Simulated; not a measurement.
## Run report: SbB2P3, single-point calculation

The run: single-point calculation of SbB2P3 (6 atoms in the cell). Method and program: DFT, RPBE, plane waves, PAW.

The structure was made by a generator, so it may or may not be a known phase. The run did not end well. Figures and captions count atoms from 1; the log counts them from 0 in places.

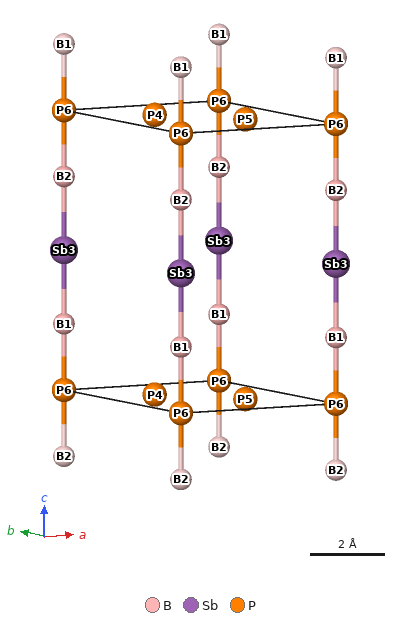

Fig. 1: The structure as given in the input (ball-and-stick view of the cell of the calculation, seen at an oblique angle; neighbours outside the cell are drawn fainter; atoms are numbered from 1 in the order of the input). An atom can appear more than once, as a periodic image.

## Input file
```yaml
crystal:
  lattice:
    - [4.3985247681, 0.0, 0.0]
    - [-2.1992623841, 3.8092341883, 0.0]
    - [0.0, 0.0, 7.7825017644]
  atoms:
    - { symbol: B, position: [0.0, 0.0, 0.2368542729] }
    - { symbol: B, position: [0.0, 0.0, 0.7631457271] }
    - { symbol: Sb, position: [0.0, 0.0, 0.5] }
    - { symbol: P, position: [0.3333333333, 0.6666666667, 0.0] }
    - { symbol: P, position: [0.6666666667, 0.3333333333, 0.0] }
    - { symbol: P, position: [0.0, 0.0, 0.0] }
  symmetry: { detect: false }
kpoints:
  mp_grid: { grid: [12, 12, 6] }
hamiltonian:
  xc: rpbe
scf:
  occupations: { method: gaussian, width: 0.1 }
output:
  forces: true
  eigenvalues: true
  stress: true
```

Machine: 1 thread of Intel Xeon @ 2.50GHz (Skylake/Cascade Lake), 189 GiB of memory available, shared host.

Run as:
```bash
dft run input.yaml --threads 1 --pin off --max-ram 2560MiB --backend cpu --events-out ev --progress --plain --runs-dir out
```

## The program's output
```
Engine: dft, x86_64-unknown-linux-gnu
Pseudopotentials: kind: paw
Pseudopotential: B, paw, valence charge 3, recommended cutoff 420 eV (normal), B.paw
Pseudopotential: Sb, paw, valence charge 15, recommended cutoff 420 eV (normal), Sb.paw
Pseudopotential: P, paw, valence charge 5, recommended cutoff 420 eV (normal), P.paw
Functional definition: RPBE
  parameter kappa = 0.804
  parameter beta = 0.06672455060314922
  exchange = rpbe_x(kappa = kappa, mu = beta*pi^2/3)
  correlation = pbe_c(beta = beta)
Crystal: 6 atoms, lattice volume = 130.396 Å³
Basis set: ecut = 420 eV, 2577 PW (Γ), exchange–correlation on 60×60×108 points (8 copies of the dense FFT grid, shifted against one another)
Bands: 24, of which v1, the nominal top of the filled ones, is band 18 counted from 1 (17 counted from 0)
Symmetry: 1 space group operations
k-points: 436 of 864 (time reversal used)
Non-local potential: B, projectors of the file, l = 0: 2, l = 1: 2, l = 2: 1
Non-local potential: Sb, projectors of the file, l = 0: 2, l = 1: 2, l = 2: 2, l = 3: 2
Non-local potential: P, projectors of the file, l = 0: 2, l = 1: 2, l = 2: 2
PAW form: soft (Blöchl's): semilocal exchange-correlation on the pseudo side does not see the compensation charge
PAW frozen core: B, regenerated for the run's functional, and the local potential with it (the file was generated under x = pbe(κ = 0.804, μ = 0.2195149727645171), c = pbe(β = 0.06672455060314922))
PAW frozen core: Sb, regenerated for the run's functional, and the local potential with it (the file was generated under x = pbe(κ = 0.804, μ = 0.2195149727645171), c = pbe(β = 0.06672455060314922))
PAW frozen core: P, regenerated for the run's functional, and the local potential with it (the file was generated under x = pbe(κ = 0.804, μ = 0.2195149727645171), c = pbe(β = 0.06672455060314922))
PAW one-centre angular grid: B, 110 points (default); XC on 64 Gauss nodes
PAW one-centre angular grid: Sb, 590 points (default); XC on 64 Gauss nodes
PAW one-centre angular grid: P, 110 points (default); XC on 64 Gauss nodes
Initial density: superposition of atomic densities (neutral atoms: chi_scale 0, normalization atom), corrected by the library's trained network
Initial wavefunctions: pseudopotential atomic-orbital guess
Functional: x = rpbe, c = pbe(β = 0.06672455060314922)
SCF iter   1: F=—  HF=-9075.249397 eV  |F-HF|=—  |Δ(HF+E_count)|=         —  Δρ=8.69e-3  dr2=3.32e-1  ethr=1.77e-3  ⟨swp⟩=7.7  Hψ=59447  notcnv=0
preconditioner: auto → LDOS  [metal: Δε(μ)=0.007 eV  Ē_g=7.710 eV  σ=0.100 eV  W_gap=0.04  n_scr=22 (ndim 8)  ℏωp=16.6 eV  f_vac=0.017  D(μ)=2.87/eV (n_scr^D=22)  β→1.0]
SCF iter   2: F=—  HF=-9075.208151 eV  |F-HF|=—  |Δ(HF+E_count)|=   4.12e-2  Δρ=3.33e-3  dr2=5.49e-2  ethr=9.23e-4  ⟨swp⟩=2.2  Hψ=19698  notcnv=0  defer=474
SCF iter   3: F=—  HF=-9075.199488 eV  |F-HF|=—  |Δ(HF+E_count)|=   8.66e-3  Δρ=5.03e-4  dr2=8.75e-4  ethr=1.52e-4  ⟨swp⟩=2.0  Hψ=14098  notcnv=0  defer=474
SCF iter   4: F=—  HF=-9075.199680 eV  |F-HF|=—  |Δ(HF+E_count)|=   1.92e-4  Δρ=1.24e-4  dr2=1.73e-5  ethr=2.43e-6  ⟨swp⟩=2.5  Hψ=15290  notcnv=0  defer=474
SCF iter   5: F=—  HF=-9075.199718 eV  |F-HF|=—  |Δ(HF+E_count)|=   3.82e-5  Δρ=3.74e-5  dr2=1.46e-6  ethr=4.82e-8  ⟨swp⟩=2.2  Hψ=18504  notcnv=0  defer=445
SCF iter   6: F=—  HF=-9075.199720 eV  |F-HF|=—  |Δ(HF+E_count)|=   2.45e-6  Δρ=8.91e-6  dr2=1.13e-7  ethr=4.07e-9  ⟨swp⟩=2.1  Hψ=18006  notcnv=0  defer=445
```

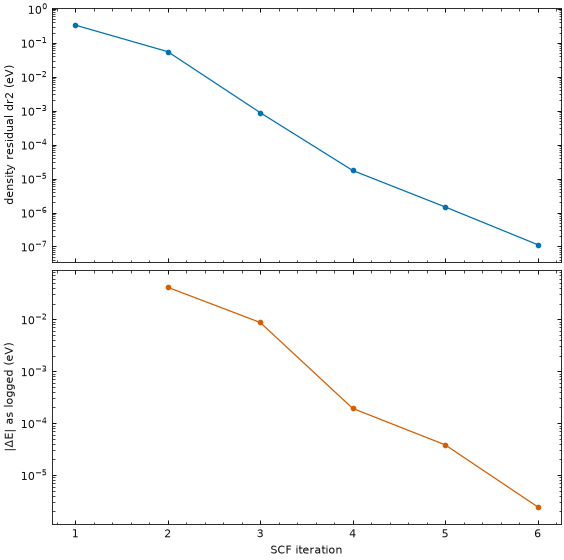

Fig. 2: Convergence of the self-consistent field: density residual dr2 and size of the energy change against the SCF iteration. The run ended after 6 iterations.

## Outcome

```tsv
quantity	value
outcome	stopped at the time limit
space group (tolerance 0.01 Å)	P6/mmm (191)
wall time	2.4 min
peak memory	1.2 GiB
```

Settings chosen away from the usual ones: crystal.symmetry set to {"detect": false}; hamiltonian.xc set to rpbe (from pbe); basis.ecutwfc removed. The run was cut off by its time limit, so the output is incomplete.
